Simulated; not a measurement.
A series of calculations on C₂H₆OS

### Relaxation

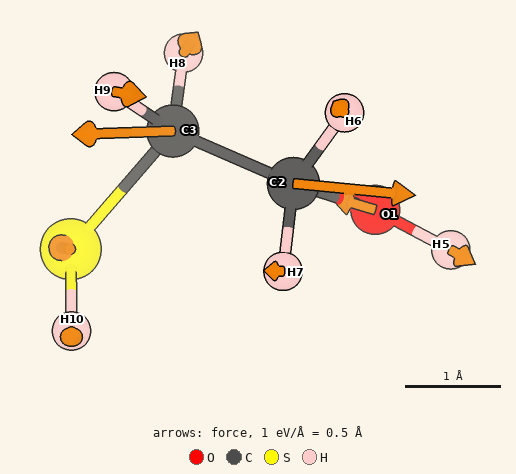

Starting geometry of C₂H₆OS with the computed forces as orange arrows. Style: ball-and-stick. Shown face on.

The run was meant to prepare an end point of a later path (torsion) calculation, from a guessed geometry; whether the relaxed structure still is that end point isn't judged here.

The calculation used RKS PBE/def2-SVP.

The input:
```yaml
crystal:
  periodic: [false, false, false]
  atoms:
    - { symbol: O, position_ang: [-1.4684, 0.2904, -0.7731] }
    - { symbol: C, position_ang: [-0.4192, 0.5549, 0.1806] }
    - { symbol: C, position_ang: [0.2714, -0.7057, 0.4923] }
    - { symbol: S, position_ang: [1.3558, -1.2854, -0.8456] }
    - { symbol: H, position_ang: [-1.8655, 1.1281, -1.0188] }
    - { symbol: H, position_ang: [-0.9185, 0.9679, 1.0837] }
    - { symbol: H, position_ang: [0.2422, 1.3516, -0.2233] }
    - { symbol: H, position_ang: [-0.3892, -1.5234, 0.7579] }
    - { symbol: H, position_ang: [0.9661, -0.5698, 1.3848] }
    - { symbol: H, position_ang: [2.0505, -0.1481, -0.9752] }
basis:
  gaussian: { orbitals: def2-SVP }
hamiltonian:
  xc: pbe
relax:
  f_tol: 0.015
  max_steps: 40
```

Run as
```bash
dft run input.yaml --threads 1 --pin off --max-ram 2048MiB --backend cpu --events-out ev --progress --plain --runs-dir out
```

What follows when this structure is relaxed?

Answer. It isn't relaxed: the largest force vector, on C3, is 2.70 eV/Å. The final displacements have little in common with the starting forces (cosine between the two patterns 0.21). The energy falls by 0.202 eV in 8 geometry steps. The largest force component goes from 2.5 to 0.0047 eV/Å. The largest move after the best rigid fit is that of H10, 0.30 Å. Largest moves by element: H 0.30 Å, S 0.12 Å, C 0.09 Å, O 0.04 Å. Near-neighbour distances that change, for instance: C2–C3 1.471 → 1.523 Å, O1–C2 1.442 → 1.411 Å, C3–H9 1.139 → 1.109 Å, C3–H8 1.084 → 1.110 Å. Among the angles between lasting bonds that change: O1–C2–H6 106.2° → 112.0°, S4–C3–H9 104.5° → 109.9°, C3–C2–H7 114.3° → 109.1°.

### Relaxation

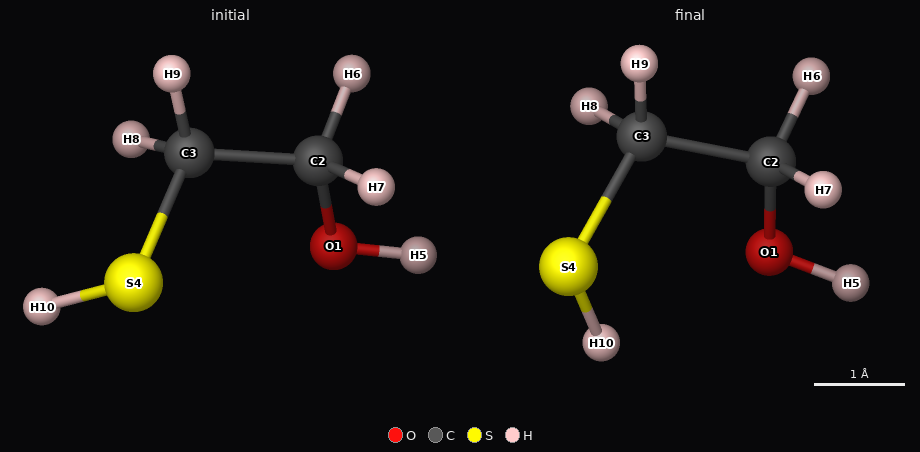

The structure of C₂H₆OS before (left) and after (right) a relaxation, at one scale.

Style: ball-and-stick. Shown at a tilt.

The run was meant to prepare an end point of a later path (torsion) calculation, from a guessed geometry; whether the relaxed structure still is that end point isn't judged here.

Method: RKS PBE/def2-SVP. (no spin polarisation; force threshold 0.015 eV/Å; at most 40 steps)

> Describe what moved and what it gained.

The energy falls by 0.333 eV in 11 accepted moves (12 points after the start). Largest force component: 2.2 eV/Å at the start, 0.0055 eV/Å at the end. The line search rejected the trial step at point 9 of the run, counted from 0. The largest move after the best rigid fit is that of H10, 1.21 Å. Largest moves by element: H 1.21 Å, S 0.34 Å, O 0.28 Å, C 0.21 Å. Near-neighbour distances that change, for instance: C2–C3 1.471 → 1.521 Å, C3–H9 1.139 → 1.108 Å, C3–H8 1.084 → 1.110 Å, S4–H10 1.339 → 1.363 Å. Bond angles that change, for instance: C3–C2–H7 114.3° → 108.9°, O1–C2–H6 106.2° → 111.5°, C2–C3–H8 114.3° → 109.8°. Among other motions, groups turn about C3–S4 by about 75°. Cost: 39 s on 1 thread of Arm Neoverse V1, on a shared host, peak memory 0.12 GiB.

### Path

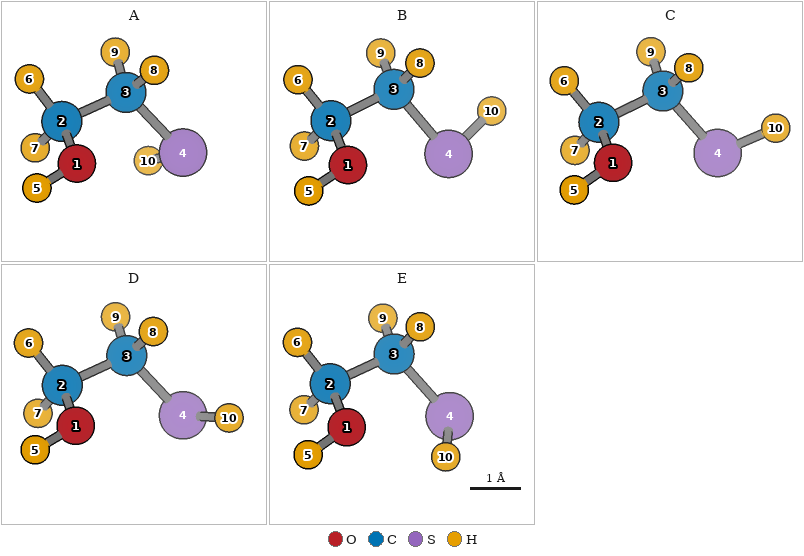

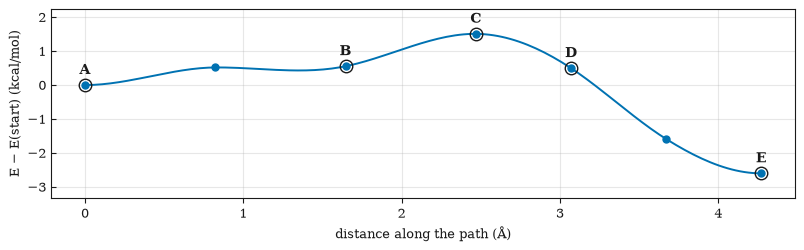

A search for the minimum-energy path of C$_{2}$H$_{6}$OS by the nudged elastic band. Images are numbered from 0 (start) to 6 (end). Frames A to E are images 0, 2, 3, 4, 6. The picture is a ball-and-stick view, seen from a free direction.

All numbers below come from an electronic-structure code, RKS PBE/def2-SVP. Settings: 5 movable images; climbing image; force threshold 0.05 eV/Å; iteration limit 60; starting path through a guess of the saddle point.

Describe the mechanism and the energy profile.

Answer. The energy climbs by 1.51 kcal/mol to image 3 and then falls by 4.11 kcal/mol, so the end point sits at −2.60 kcal/mol. The motion is a rotation about the C3–S4 bond by about 235°. No bond forms or breaks between the ends. Bond angles that change up to the highest image, for instance: S4–C3–H8 104.6° → 109.4°, C2–C3–S4 115.3° → 111.6°. The band converged in 16 iterations, with a climbing image at the top. At the top, the vibrational analysis gives one imaginary mode (197i cm⁻¹), as a transition state must have.
